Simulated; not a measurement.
SiNH4 (SMILES [NH][SiH3]): the energy, rung by rung

SiNH4: 6 atoms, total charge 0, spin state doublet. As SMILES, `[NH][SiH3]`. The coordinates come from a PBE0-D4/def2-TZVP relaxation.

```xyz
6

N     0.5921   -0.8352    0.9095
Si   -0.2037    0.3476   -0.1100
H     0.9228   -1.6407    0.3727
H    -1.3106   -0.2823   -0.8855
H     0.7895    0.9118   -1.0689
H    -0.7481    1.4348    0.7362
```

Each level gives the energy change with the N1–Si2 bond stretched from 1.753 to 2.629 Å (eV). The values are calculated.

```tsv
level	kind	program	value (eV)	less FCI/STO-3G	CPU time (all runs)
U-revPBE/STO-3G	GGA	unnamed code	2.53	+0.12	3.9 s
U-r2SCAN/STO-3G	meta-GGA	unnamed code	2.80	+0.39	9.9 s
UBHLYP/STO-3G	global hybrid	unnamed code	2.98	+0.57	5.8 s
UHSE06/STO-3G	range-separated hybrid	unnamed code	2.93	+0.52	5.4 s
RPA@PBE/STO-3G	RPA	unnamed code	2.52	+0.11	5 s
UMP2/STO-3G	perturbation theory	unnamed code	2.73	+0.32	0.33 s
UCCSD(T)/STO-3G	coupled cluster or CI	unnamed code	2.44	+0.03	0.59 s
UCCSD/STO-3G	coupled cluster or CI	unnamed code	2.46	+0.05	0.55 s
FCI/STO-3G	exact in the basis	unnamed code	2.41	0.00	11 s
```

FCI/STO-3G is exact within its basis and frozen core, so for wave-function methods in that basis the difference is their error; functionals converge differently with the basis, so for them it is only a difference. The first shape isn't each level's own minimum. The values span 2.41 to 2.98 eV. Spin contamination of the reference (⟨S²⟩ at least 0.1 too high) touches U-revPBE/STO-3G, U-r2SCAN/STO-3G, UBHLYP/STO-3G, UHSE06/STO-3G, RPA@PBE/STO-3G, UMP2/STO-3G, UCCSD(T)/STO-3G, UCCSD/STO-3G. All rows use very small basis sets, so none should be taken for the real molecule's value. In so small a basis fixed costs decide the times, and correlated methods can beat functionals. CPU times are rough (shared hosts).

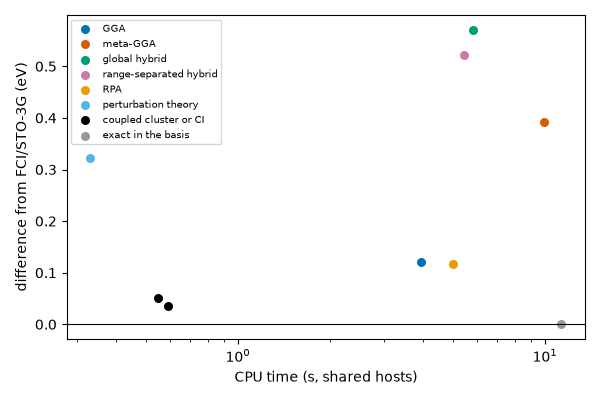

Difference from FCI/STO-3G against processor time, one point a level.

Hardware used for the timed runs behind this: one thread of Arm Neoverse V1. The machines were shared with other jobs. The program was a development build.
